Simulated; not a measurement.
# The band structure of 2H-WTe₂ 6 layers, 2H (AA') in an electric field

2H-WTe₂ 6 layers, 2H (AA'), a = 3.502 Å in the plane. Computed with PBE (a plane-wave cutoff of 420 eV and 18 × 18 × 1 k-points). The field stands at right angles to the layer. Each panel has its zero at its own valence-band top.

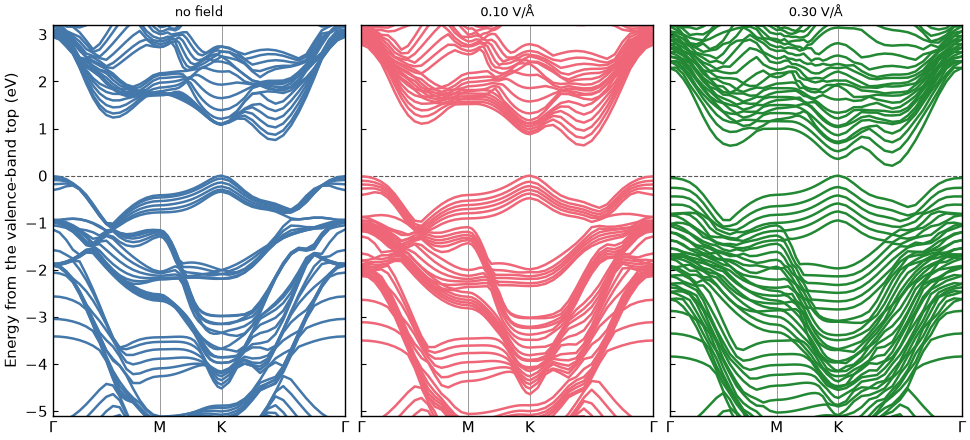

| field | gap on the path (eV) | smallest vertical gap (eV) | valence top | conduction bottom |
| --- | --- | --- | --- | --- |
| no field | 0.76 | 1.09 | K | between K and Γ (about 44 % of the way from K) |
| 0.10 V/Å | 0.64 | 0.88 | K | between K and Γ (about 44 % of the way from K) |
| 0.30 V/Å | 0.21 | 0.35 | K | between K and Γ (about 44 % of the way from K) |

The gap on this path is largest with no field, 0.76 eV, and smallest with 0.30 V/Å, 0.21 eV. Spin–orbit coupling is left out.

What the underlying runs cost (PBE-D3(BJ), Te2W, 18 atoms, k-mesh 18×18×1, cutoff 420 eV), all on 4 threads of Arm Neoverse V1, shared host:

| run | runs | wall time |
| --- | --- | --- |
| SCF, bands and DOS | 1 | 7.2 min |
| SCF and bands | 2 | 7.5 to 9 min each |
